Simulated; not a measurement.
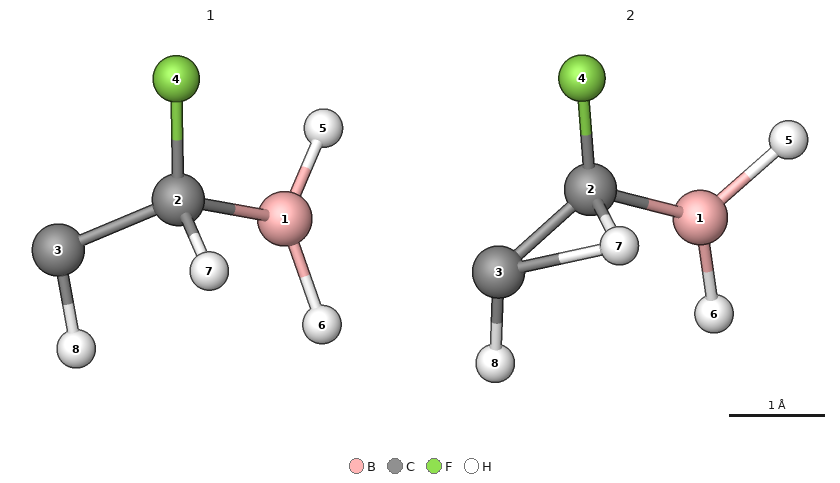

Two geometries of C$_{2}$H$_{4}$BF, drawn at one scale. One is the start of a relaxation, the other its converged end. Style: ball-and-stick. Shown from a free direction.

All numbers below come from an electronic-structure code, RKS B3LYP-D4/cc-pVDZ. (no spin polarisation; force threshold 0.02 eV/Å; at most 50 steps)

Which one is relaxed?

Structure 1 is the relaxed one. The run was meant to prepare an end point of a later path (hydrogen shift) calculation, from a guessed geometry; whether the relaxed structure still is that end point isn't judged here. The largest move after the best rigid fit is that of H5, 0.67 Å. Largest moves by element: H 0.67 Å, C 0.47 Å, F 0.21 Å, B 0.06 Å. Some distances before and after: C3–H7 1.484 → 1.986 Å, C2–C3 1.309 → 1.426 Å, C2–F4 1.327 → 1.392 Å, B1–C2 1.518 → 1.580 Å. Among the angles between lasting bonds that change: C3–C2–H7 75.8° → 101.5°, C2–C3–H8 121.8° → 106.7°, F4–C2–H7 97.4° → 109.6°. After 18 accepted moves (21 points after the start) the energy has fallen by 1.287 eV. Largest force component: 3.9 eV/Å at the start, 0.015 eV/Å at the end. The line search rejected the trial steps at points 9, 11, 19 of the run, counted from 0.

The B3LYP-D4/cc-pVDZ relaxation behind this (8 atoms in its input) took 56 s on one thread of Arm Neoverse V1, with a peak memory of 0.13 GiB. The command was `dft run input.yaml --threads 1 --pin off --max-ram 2048MiB --backend cpu --events-out ev --progress --plain --runs-dir out`. The host was shared, and the program was a development build.
